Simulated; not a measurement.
## Si₂O₃: geometry relaxation (part 1 of 4)

- system: Si₂O₃ (slab, 5 atoms in the cell)
- method: DFT PBE+D3(BJ), scalar-relativistic, plane waves, PAW, PAW set soft_1

The run did not end well. The input holds or restrains some coordinates. Forces given for the steps count only the free coordinates. Figures and captions count atoms from 1; the log counts them from 0 in places.

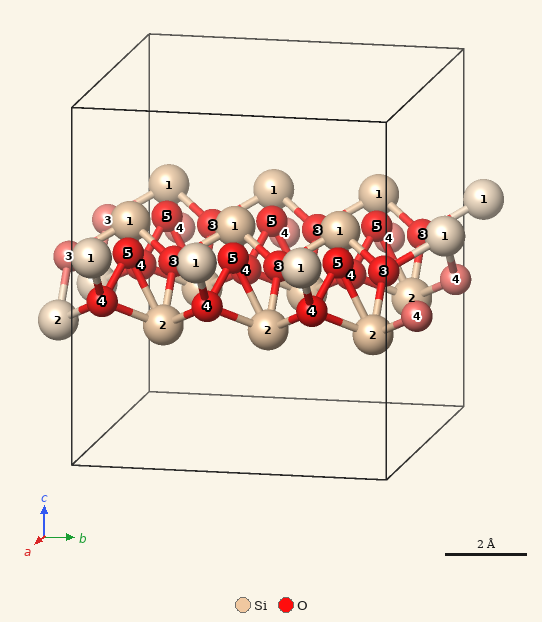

Fig. 1: The starting structure (ball-and-stick view of the 2 × 3 repeat of the cell, with the vacuum cut short, seen slightly off an axis; neighbours outside the cell are drawn fainter; atoms are numbered from 1 in the order of the input). An atom can appear more than once, as a periodic image.

**Outcome**

```tsv
quantity	value
outcome	stopped at the time limit
hardware	1 thread of Arm Neoverse V1, 24 GiB of memory available, shared host
wall time	9.4 min
peak memory	0.73 GiB
```

**What went wrong**

The run was cut off by its time limit, so the output is incomplete. The program warns: a screening estimate came out negative during mixing; some starting moments were not kept.

**The input**
```yaml
crystal:
  lattice:
    - [4.4348229101, 0.0, 0.0]
    - [0.0, 2.6747402367, 0.0]
    - [0.0, 0.0, 17.6071906016]
  atoms:
    - { symbol: Si, position: [0.167983186, 0.25, 0.3468577549] }
    - { symbol: Si, position: [0.667983186, 0.75, 0.2271799114] }
    - { symbol: O, position: [0.392016814, 0.75, 0.304483056] }
    - { symbol: O, position: [0.892016814, 0.25, 0.2695546102] }
    - { symbol: O, position: [0.667983186, 0.4166666667, 0.328654353], spin: 2.0 }
basis:
  ecutwfc: 420
kpoints:
  mp_grid: { grid: [6, 10, 1] }
hamiltonian:
  xc: pbe
  pseudopotentials: { kind: paw, paw: { folder: soft_1 } }
  dispersion: d3bj
scf:
  occupations: { method: gaussian, width: 0.05 }
output:
  forces: true
  eigenvalues: true
  populations: true
magnetization:
  spin_polarized: true
relax:
  adjacent_minimum: "off"
  f_tol: 0.025
  max_steps: 16
  constraints: [{ sites: [0, 1, 2, 3] }, { sites: [4], fix: xy }]
efield:
  axis: 3
  dipole_correction: true
  ramp_width: 0.04
```

Command:
```bash
dft run input.yaml --threads 1 --pin off --max-ram 3072MiB --backend cpu --events-out ev --progress --plain --runs-dir out
```

**Output**
```
Engine: dft, aarch64-unknown-linux-gnu
Pseudopotentials: kind: paw
Pseudopotential: Si, paw, valence charge 4, recommended cutoff 420 eV (normal), [file]
Pseudopotential: O, paw, valence charge 6, recommended cutoff 420 eV (normal), [file]
Functional definition: PBE
  parameter kappa = 0.804
  parameter beta = 0.06672455060314922
  exchange = pbe_x(kappa = kappa, mu = beta*pi^2/3)
  correlation = pbe_c(beta = beta)
Crystal: 5 atoms, lattice volume = 208.856 Å³
Basis set: ecut = 420 eV, 4149 PW (Γ), exchange–correlation on 60×36×240 points (8 copies of the dense FFT grid, shifted against one another)
Bands: 19, of which v1, the nominal top of the filled ones, is band 13 counted from 1 (12 counted from 0)
Symmetry: 1 space group operations
k-points: 32 of 60 (time reversal used)
Non-local potential: Si, projectors of the file, l = 0: 2, l = 1: 2, l = 2: 1
Non-local potential: O, projectors of the file, l = 0: 2, l = 1: 2, l = 2: 1
PAW form: soft (Blöchl's): semilocal exchange-correlation on the pseudo side does not see the compensation charge
PAW one-centre angular grid: Si, 110 points (default); XC on 64 Gauss nodes
PAW one-centre angular grid: O, 110 points (default); XC on 64 Gauss nodes
Initial density: superposition of atomic densities (neutral atoms: chi_scale 0, normalization atom)
Starting moments: Σ|m| = 2 μB on 1 of 5 sites
Initial wavefunctions: pseudopotential atomic-orbital guess
Functional: x = pbe(κ = 0.804, μ = 0.2195149727645171), c = pbe(β = 0.06672455060314922)
SCF iter   1: F=—  HF=-2965.556045 eV  |F-HF|=—  |Δ(HF+E_count)|=         —  Δρ=5.94e-2 (↑4.01e-2 ↓5.94e-2)  dr2=8.97e0  dr2_m=2.23e0  M=0.240 μB ∫|m|=0.514 μB  β_m=0.30  ethr=3.10e-3  p=-0.000 e·Å  D=-1.49e-7 V/Å  ΔV_dip=0.00 eV  dr2_dipole=7.22e-2  V_vac-E_F(+/−)=6.26/6.26 eV  ⟨swp⟩=9.4  Hψ=9067  notcnv=0
efield: sawtooth ramp at fractional position 0.7670 (placed from the atoms, in the widest stretch of the axis that holds none; the zero of the levels goes with the place), width 0.0400; the density the first Hamiltonian is built on has a dipole p = -0.000 e·Å; the dipole correction subtracts the counter field D = -1.49e-7 V/Å, which shifts the + side's vacuum level by +0.00 eV against the − side's; the planar-averaged density in the ramp window peaks in size at 4.9e-7 e/Å³
preconditioner: auto → Resta (q_TF=auto, 1.928 Å⁻¹)  ε∞=2.0  [insulator: Δε(μ)=0.081 eV  Ē_g=12.290 eV  σ=0.050 eV  W_gap=0.54  n_scr=24 (ndim 8)  ℏωp=12.1 eV  f_vac=0.650  D(μ)=1.27/eV (n_scr^D=4)  ε∞_Penn≈2.0  vacuum switching on, ρ_ref=1.1e-2 e/Å³]
spin=Collinear: Resta preconditioning applied to the charge; magnetization (m = ρ↑ − ρ↓) channel mixes plain (no charge-response kernel on spin).
SCF iter   2: F=—  HF=-2964.099085 eV  |F-HF|=—  |Δ(HF+E_count)|=    1.46e0  Δρ=3.23e-2 (↑3.03e-2 ↓3.23e-2)  dr2=1.07e0  dr2_m=1.37e0  M=0.126 μB ∫|m|=0.415 μB  β_m=0.30  ethr=3.10e-3  p=-0.064 e·Å  D=-5.57e-2 V/Å  ΔV_dip=0.98 eV  dr2_dipole=1.20e-2  V_vac-E_F(+/−)=5.16/4.18 eV  ⟨swp⟩=3.8  Hψ=3593  notcnv=0  defer=111  κ⁻¹=1.0e0(r=1)
preconditioner: auto → LDOS  [metal: Δε(μ)=0.046 eV  Ē_g=11.431 eV  σ=0.050 eV  W_gap=0.46  n_scr=24 (ndim 8)  ℏωp=12.1 eV  f_vac=0.655  D(μ)=1.11/eV (n_scr^D=4)]
spin=Collinear: LDOS preconditioning applied to the charge; magnetization (m = ρ↑ − ρ↓) channel mixes plain (no charge-response kernel on spin).
SCF iter   3: F=—  HF=-2964.180608 eV  |F-HF|=—  |Δ(HF+E_count)|=   8.15e-2  Δρ=2.34e-2 (↑2.34e-2 ↓2.26e-2)  dr2=3.97e-1  dr2_m=8.14e-1  M=0.059 μB ∫|m|=0.345 μB  β_m=0.30  ethr=3.10e-3  p=-0.057 e·Å  D=-4.92e-2 V/Å  ΔV_dip=0.87 eV  dr2_dipole=4.67e-3  V_vac-E_F(+/−)=4.97/4.10 eV  ⟨swp⟩=2.2  Hψ=1980  notcnv=0  defer=113  κ⁻¹=2.3e-2(r=2)
SCF iter   4: F=—  HF=-2964.265030 eV  |F-HF|=—  |Δ(HF+E_count)|=   8.44e-2  Δρ=1.71e-2 (↑1.71e-2 ↓1.49e-2)  dr2=4.26e-2  dr2_m=4.75e-1  M=0.030 μB ∫|m|=0.280 μB  β_m=0.30  ethr=1.53e-3  p=-0.038 e·Å  D=-3.32e-2 V/Å  ΔV_dip=0.58 eV  dr2_dipole=1.35e-3  V_vac-E_F(+/−)=4.81/4.22 eV  ⟨swp⟩=2.4  Hψ=2056  notcnv=0  defer=113  κ⁻¹=2.9e-4(r=3)
SCF iter   5: F=—  HF=-2964.357672 eV  |F-HF|=—  |Δ(HF+E_count)|=   9.26e-2  Δρ=1.30e-2 (↑1.17e-2 ↓1.30e-2)  dr2=2.52e-2  dr2_m=2.83e-1  M=0.013 μB ∫|m|=0.221 μB  β_m=0.30  ethr=1.64e-4  p=-0.043 e·Å  D=-3.73e-2 V/Å  ΔV_dip=0.66 eV  dr2_dipole=2.51e-4  V_vac-E_F(+/−)=4.88/4.22 eV  ⟨swp⟩=2.7  Hψ=2456  notcnv=0  defer=113  κ⁻¹=1.5e-4(r=4)
SCF iter   6: F=—  HF=-2964.405279 eV  |F-HF|=—  |Δ(HF+E_count)|=   4.76e-2  Δρ=9.48e-3 (↑9.23e-3 ↓9.48e-3)  dr2=1.45e-3  dr2_m=1.67e-1  M=0.003 μB ∫|m|=0.178 μB  β_m=0.30  ethr=9.68e-5  p=-0.044 e·Å  D=-3.85e-2 V/Å  ΔV_dip=0.68 eV  dr2_dipole=6.07e-5  V_vac-E_F(+/−)=4.83/4.15 eV  ⟨swp⟩=2.4  Hψ=2343  notcnv=0  defer=113  κ⁻¹=8.5e-5(r=5)
SCF iter   7: F=—  HF=-2964.436280 eV  |F-HF|=—  |Δ(HF+E_count)|=   3.10e-2  Δρ=7.32e-3 (↑7.05e-3 ↓7.32e-3)  dr2=4.99e-4  dr2_m=9.89e-2  M=0.000 μB ∫|m|=0.141 μB  β_m=0.30  ethr=5.56e-6  p=-0.046 e·Å  D=-3.96e-2 V/Å  ΔV_dip=0.70 eV  dr2_dipole=7.33e-6  V_vac-E_F(+/−)=4.84/4.14 eV  ⟨swp⟩=2.9  Hψ=2580  notcnv=0  defer=114
Mixer restart at iter 7: flushing history
spin-set hold released at iteration 7 (site moments contracting): the magnetisation degrees of freedom join the quasi-Newton model from the next iteration; the mixer history was flushed
SCF iter   8: F=—  HF=-2964.454122 eV  |F-HF|=—  |Δ(HF+E_count)|=   1.78e-2  Δρ=5.61e-3 (↑5.45e-3 ↓5.61e-3)  dr2=1.53e-4  dr2_m=5.85e-2  M=0.000 μB ∫|m|=0.112 μB  β_m=0.65  ethr=1.92e-6  p=-0.046 e·Å  D=-3.97e-2 V/Å  ΔV_dip=0.70 eV  dr2_dipole=2.53e-6  V_vac-E_F(+/−)=4.83/4.13 eV  ⟨swp⟩=3.0  Hψ=2291  notcnv=0  defer=114
density mixer auto → msr1: a metal under ldos (density of states about μ 0.48 of a free-electron gas's, 24 screened modes)
SCF iter   9: F=—  HF=-2964.480116 eV  |F-HF|=—  |Δ(HF+E_count)|=   2.60e-2  Δρ=4.67e-4 (↑4.67e-4 ↓3.99e-4)  dr2=3.93e-4  dr2_m=2.57e-4  M=0.000 μB ∫|m|=0.016 μB  β_m=0.69  ethr=5.88e-7  p=-0.046 e·Å  D=-3.97e-2 V/Å  ΔV_dip=0.70 eV  dr2_dipole=1.82e-6  V_vac-E_F(+/−)=4.81/4.11 eV  ⟨swp⟩=4.3  Hψ=3733  notcnv=0  defer=114
SCF iter  10: F=—  HF=-2964.480262 eV  |F-HF|=—  |Δ(HF+E_count)|=   1.46e-4  Δρ=2.57e-4 (↑2.57e-4 ↓2.20e-4)  dr2=1.81e-4  dr2_m=6.91e-5  M=0.000 μB ∫|m|=0.010 μB  β_m=0.71  ethr=5.88e-7  p=-0.046 e·Å  D=-4.01e-2 V/Å  ΔV_dip=0.71 eV  dr2_dipole=3.67e-6  V_vac-E_F(+/−)=4.80/4.10 eV  ⟨swp⟩=2.4  Hψ=2241  notcnv=0  defer=114
SCF iter  11: F=—  HF=-2964.480294 eV  |F-HF|=—  |Δ(HF+E_count)|=   3.24e-5  Δρ=1.61e-4 (↑7.13e-5 ↓1.61e-4)  dr2=4.24e-5  dr2_m=1.91e-5  M=0.000 μB ∫|m|=0.006 μB  β_m=0.77  ethr=5.88e-7  p=-0.046 e·Å  D=-3.97e-2 V/Å  ΔV_dip=0.70 eV  dr2_dipole=1.69e-6  V_vac-E_F(+/−)=4.80/4.10 eV  ⟨swp⟩=2.3  Hψ=1732  notcnv=0  defer=114
SCF iter  12: F=—  HF=-2964.480304 eV  |F-HF|=—  |Δ(HF+E_count)|=   9.68e-6  Δρ=9.39e-5 (↑9.39e-5 ↓3.37e-5)  dr2=2.13e-5  dr2_m=5.27e-6  M=0.000 μB ∫|m|=0.004 μB  β_m=0.72  ethr=6.01e-8  p=-0.046 e·Å  D=-4.00e-2 V/Å  ΔV_dip=0.70 eV  dr2_dipole=1.23e-6  V_vac-E_F(+/−)=4.81/4.10 eV  ⟨swp⟩=15.5  Hψ=8142  notcnv=0
SCF iter  13: F=—  HF=-2964.480305 eV  |F-HF|=—  |Δ(HF+E_count)|=   1.03e-6  Δρ=5.77e-5 (↑5.77e-5 ↓2.62e-5)  dr2=5.66e-6  dr2_m=2.27e-6  M=0.000 μB ∫|m|=0.002 μB  β_m=0.78  ethr=6.01e-8  p=-0.046 e·Å  D=-3.99e-2 V/Å  ΔV_dip=0.70 eV  dr2_dipole=6.80e-8  V_vac-E_F(+/−)=4.80/4.10 eV  ⟨swp⟩=7.7  Hψ=5535  notcnv=0
SCF iter  14: F=—  HF=-2964.480306 eV  |F-HF|=—  |Δ(HF+E_count)|=   9.20e-7  Δρ=2.03e-5 (↑2.03e-5 ↓1.24e-5)  dr2=9.12e-7  dr2_m=4.75e-7  M=0.000 μB ∫|m|=0.001 μB  β_m=0.83  ethr=2.18e-8  p=-0.046 e·Å  D=-3.99e-2 V/Å  ΔV_dip=0.70 eV  dr2_dipole=1.61e-7  V_vac-E_F(+/−)=4.81/4.10 eV  ⟨swp⟩=7.0  Hψ=5432  notcnv=0
SCF iter  15: F=—  HF=-2964.480306 eV  |F-HF|=—  |Δ(HF+E_count)|=   4.62e-7  Δρ=6.78e-6 (↑6.78e-6 ↓3.49e-6)  dr2=1.48e-7  dr2_m=2.61e-8  M=0.000 μB ∫|m|=0.000 μB  β_m=0.69  ethr=3.51e-9  p=-0.046 e·Å  D=-3.98e-2 V/Å  ΔV_dip=0.70 eV  dr2_dipole=7.49e-9  V_vac-E_F(+/−)=4.80/4.10 eV  ⟨swp⟩=5.4  Hψ=4557  notcnv=0
SCF iter  16: F=-2964.480306 eV  HF=-2964.480306 eV  |F-HF|=2.60e-9  |Δ(HF+E_count)|=   8.48e-9  Δρ=1.22e-6 (↑1.22e-6 ↓1.19e-6)  dr2=1.15e-9  dr2_m=2.63e-9  M=0.000 μB ∫|m|=0.000 μB  ethr=5.70e-10  p=-0.046 e·Å  D=-3.98e-2 V/Å  ΔV_dip=0.70 eV  dr2_dipole=9.61e-11  V_vac-E_F(+/−)=4.80/4.10 eV  ⟨swp⟩=4.5  Hψ=3402  notcnv=0
WARN: the starting moments were not kept: the SCF closed with an absolute magnetisation of 9.5e-5 μB, where they sum to 2 μB in size (1 site). That is at most 0.1 of that sum. Measured as dr2_m measures the in/out step, that magnetisation stands 2.5e-9 eV from none, at or under the dr2_threshold of 1.6e-5 eV: it is no larger than a step whose dr2_m would equal this threshold. The system may hold no moment; this SCF shows only that its start led to no more than that. To try another start: raise the starting moments (crystal.atoms[].spin, magnetization.per_species, magnetization.initial_magnetization, or on a non-collinear deck that types none of these the spinor_matrix: blocks that start its atoms; where the total moment is fixed, keep their sum and leave initial_magnetization as it is; typed ones take the place of any that the run laid by itself, positive ones on a crystal's lanthanoids without a Hubbard term where scf.initial_density.shell_occupations: [] is typed) or, if the notice of its spin-set hold's release reads "site moments contracting" or "site moments show no strong build", lengthen the hold (scf.mixing.spin_hold: { on: { confirm: 4 } }). Each may lead to a state that holds a moment. A second SCF, from the converged charge density, with the starting moments and any scf.initial_density.shell_occupations laid on it anew, would have followed, and was not run: the deck does not ask for one (magnetization.retry_lost_moments is false, the default). To let it run, set magnetization.retry_lost_moments: true and run the deck again, where that key's refused combinations let it; where memory then withholds it, that run's warning says so.
SCF 1 converged in 16 iterations: F = -2964.480306 eV  dr2 = 1.15e-9
  greatest PAW one-centre occupation: 0.914 electrons in one spin orbital (limit 2), on the O atom at site 4 (counted from 0), in its partial waves of l = 0
relax step   1: F+E_penalty+E_count = -2964.48030633 eV  Δ(F+E_penalty+E_count) = +0.000e0 eV  max|allowed force component| = 5.243e0 eV/Å  Δτ_max = 0.0000 Å  (16 SCF iters, dr2 threshold 1.56e-5 eV, accepted)
Initial density: handed on by an earlier stage of this run
Starting moments: Σ|m| = 2 μB on 1 of 5 sites; this step starts from the density that it was given
Initial wavefunctions: those handed on with the density
iter 1 solved again at ethr=5.30e-4 eV; its pass at ethr=3.10e-3 eV (dr2=1.38e-1 eV) is discarded
```
